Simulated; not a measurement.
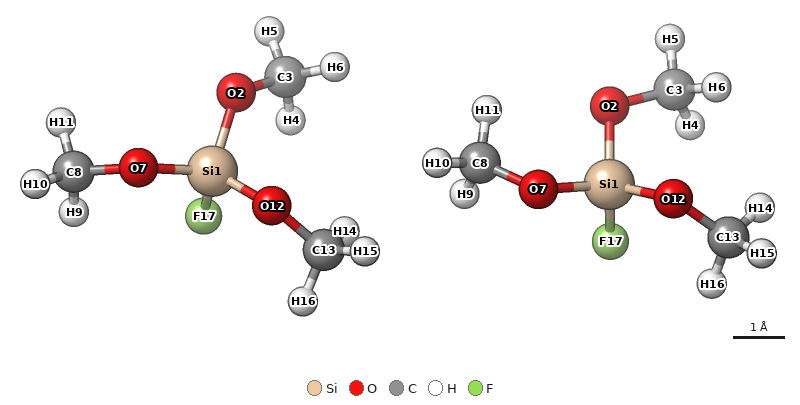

Two geometries of C₃H₉FO₃Si, drawn at one scale. One is the start of a relaxation, the other its converged end. The picture is a ball-and-stick view, seen at a tilt.

All numbers below come from RKS PBE0-D4/STO-3G. (no spin polarisation; force threshold 0.02 eV/Å; at most 40 steps)

Which of the two is the end point?

Answer. The right one is the relaxed one. The run prepares the start of a later molecular dynamics calculation, from a guessed geometry. The largest move after the best rigid fit is that of O2, 0.67 Å. By element the largest moves are O 0.67 Å, H 0.63 Å, F 0.53 Å, C 0.34 Å, Si 0.27 Å. Near-neighbour distances that change, for instance: Si1–F17 1.589 → 1.627 Å, O12–C13 1.420 → 1.450 Å, Si1–O12 1.679 → 1.699 Å, Si1–O7 1.680 → 1.694 Å. Among the angles between lasting bonds that change: Si1–O7–C8 125.0° → 111.7°, Si1–O12–C13 125.0° → 113.0°, O7–Si1–O12 109.5° → 104.1°. Among other motions, groups turn about Si1–O7 by about 45°, O2–C3 by about 35°, O12–C13 by about 30°. The energy falls by 16.1 kcal/mol in 12 geometry steps. The largest force component goes from 2.4 to 0.011 eV/Å.

Limits of the set-up: STO-3G is a minimal basis, so the numbers are rough.

The PBE0-D4/STO-3G relaxation behind this (17 atoms in its input) took 74 s of wall time on one thread of Arm Neoverse V2, with a peak memory of 0.17 GiB. Launch command: `dft run input.yaml --threads 1 --pin off --max-ram 2048MiB --backend cpu --events-out ev --progress --plain --runs-dir out`. The host was shared, so the time is rough. The program was a development build.
